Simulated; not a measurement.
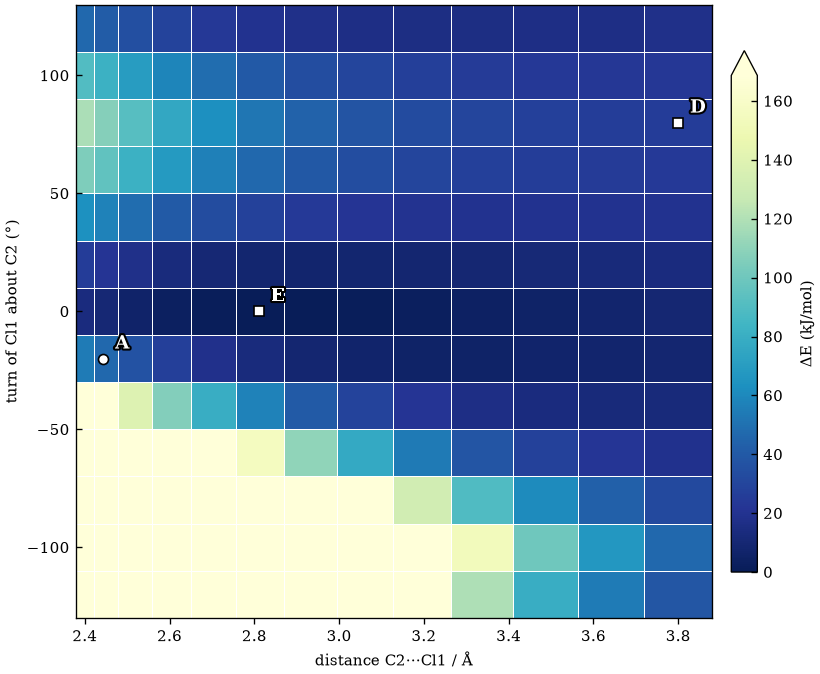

The pair Cl···CO, charge −1. 
- The turn is about an axis along (−0.04, −1.00, 0.00) in the frame of the relaxed pair, normal to the line between the partners.
- The first coordinate is: distance C2···Cl1; the second: turn of Cl1 about C2.
- The grid has 13 × 13 points.
- Points are written as (first, second).
- Energies: kJ/mol, counted from the lowest grid point.
- Energies and slopes of some neighbouring points disagree (a jump in structure or state, or too coarse a mesh).
- Theory: RKS PBE0-D4/def2-SVPD.

In the figure: one coloured cell a grid point, one colour for all values above the top of the scale, lettered points.

> Is A the lowest point of the computed grid?

No. A lies 47 kJ/mol above the lowest grid point, which is at (2.811 Å, 0°).

> Rank the lettered points by energy, lowest first.

E (0 kJ/mol), D (25 kJ/mol), A (47 kJ/mol).

Cost: the run behind this (3 atoms in its input) took 15 min on one thread of Intel Xeon at 2.5 GHz (Skylake/Cascade Lake). The host was shared, and the program was a development build.
